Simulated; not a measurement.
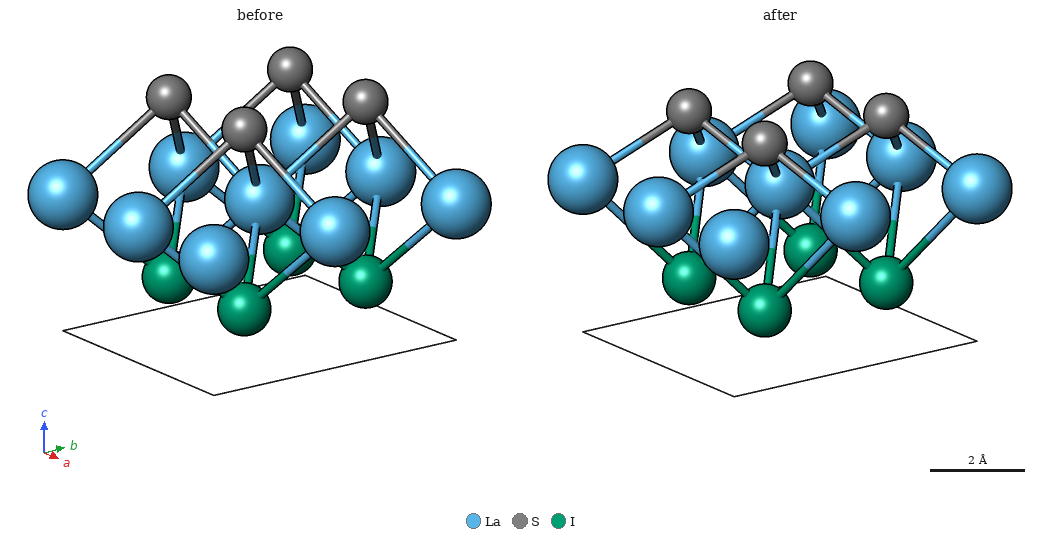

The structure of a slab of composition LaSI (coarse preliminary run) before (left) and after (right) a relaxation, at one scale.

A ball-and-stick model of the 2 × 2 repeat of the cell, outlined in the plane, without the vacuum, seen slightly off an axis.

Theory: DFT PBE+D3(BJ), scalar-relativistic, plane waves, PAW.

The input:
```yaml
crystal:
  lattice:
    - [4.22985024, 0.0, 0.0]
    - [-2.11492512, 3.663157762, 0.0]
    - [0.0, 0.0, 32.0]
  atoms:
    - { symbol: La, position: [0.0, 0.0, 0.5] }
    - { symbol: S, position: [0.3333333333, 0.6666666667, 0.5607945599] }
    - { symbol: I, position: [0.3333333333, 0.6666666667, 0.4392054401] }
  periodic: [true, true, false]
basis:
  ecutwfc: 420
kpoints:
  mp_grid: { grid: [6, 6, 1] }
hamiltonian:
  xc: pbe
  dispersion: d3bj
scf:
  occupations: { method: gaussian, width: 0.1 }
output:
  forces: true
  stress: true
  eigenvalues: true
relax:
  adjacent_minimum: "off"
  f_tol: 0.05
  max_steps: 80
  cell: { stress_2d_tol: 0.02 }
```

Command:
```bash
dft run input.yaml --threads 2 --pin off --max-ram 5632MiB --backend cpu --events-out ev --progress --plain --runs-dir out
```

Summarise the run.

The atom that moves furthest relative to the cell and the layer's centre is La1 (0.33 Å along the normal (+c)). Largest moves by element: La 0.33 Å, S 0.30 Å, I 0.03 Å. In the plane the drawn cell goes a 8.460 → 8.478 Å (+0.2 %), b 8.460 → 8.478 Å (+0.2 %). Among the contacts that change: La1–S2 3.122 → 2.777 Å, La1–I3 3.122 → 3.359 Å. Among the angles between lasting bonds that change: La1–S2–La1 85.3° → 99.5°, S2–La1–S2 85.3° → 99.5°, I3–La1–I3 85.3° → 78.3°. After 6 accepted moves (7 points after the start) the energy has fallen by 1.387 eV per cell of the calculation. The largest force component goes from 4.8 to 0.00067 eV/Å. The SCF was repeated once at an unchanged geometry on a basis and grid sized afresh for the cell, which shifted the energy by less than 0.05 meV per cell of the calculation at most. The run took 23 s on 2 threads of INTEL(R) XEON(R) PLATINUM 8581C CPU @ 2.30GHz (Emerald Rapids), on a shared host, peak memory 0.69 GiB.
